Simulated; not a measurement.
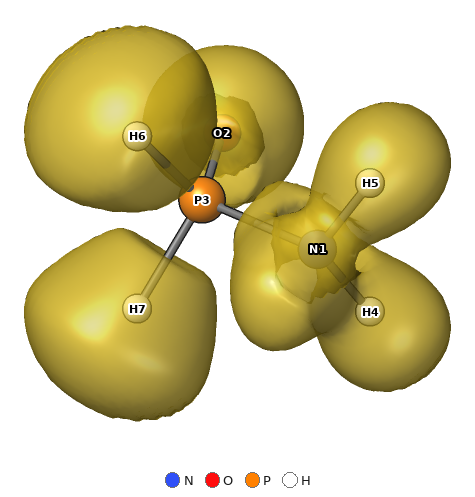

*H4NOP. Isosurface of the ELF at 0.75 (yellow), seen at a tilt. Only the valence region is drawn (cores and ρ < 0.01 e/Å³ removed).*

Geometry: r2SCAN-D4/def2-TZVP.

The calculation used isolated molecule in a Gaussian basis; Kohn-Sham density functional theory, functional PBE0.

Input

```
crystal:
  periodic: [false, false, false]
  atoms:
    - {symbol: N, position_ang: [0.683648, -0.348175, -0.481649]}
    - {symbol: O, position_ang: [-0.706493, 0.030211, 1.859949]}
    - {symbol: P, position_ang: [0.403183, -0.628413, 1.144866]}
    - {symbol: H, position_ang: [-0.066258, -0.651277, -1.092116]}
    - {symbol: H, position_ang: [0.933124, 0.608796, -0.702705]}
    - {symbol: H, position_ang: [1.691384, -0.349432, 1.651596]}
    - {symbol: H, position_ang: [0.351852, -2.039521, 1.129604]}
basis:
  gaussian:
    orbitals: def2-TZVPD
hamiltonian:
  xc: pbe0
output: {forces: true, orbitals: {seedname: orbitals}}
```

Launched as:

```sh
dft run input.yaml --threads 2 --pin off --max-ram 4350MiB --events-out events.jsonl --progress --plain --runs-dir runs
```

What do the ELF domains correspond to?

Answer. At this value the surface marks out two regions around hydrogen nuclei, one region wrapped around O (its lone pairs, merged into a ring or cap) and one joined region spread over several atoms (H, N), in which their bonds and any lone pairs are merged.

Values along some short contacts:
P–O (1.48 Å): the ELF peaks at about 0.80 between the atoms: a polar covalent bond. P–N (1.67 Å): the ELF peaks at about 0.90 between the atoms; a shared but strongly polarised pair.

Cost: the run behind this (7 atoms in its input) took 5.7 s of wall time on 2 threads of AMD EPYC (Zen 3). The host was shared, and the program was a development build.
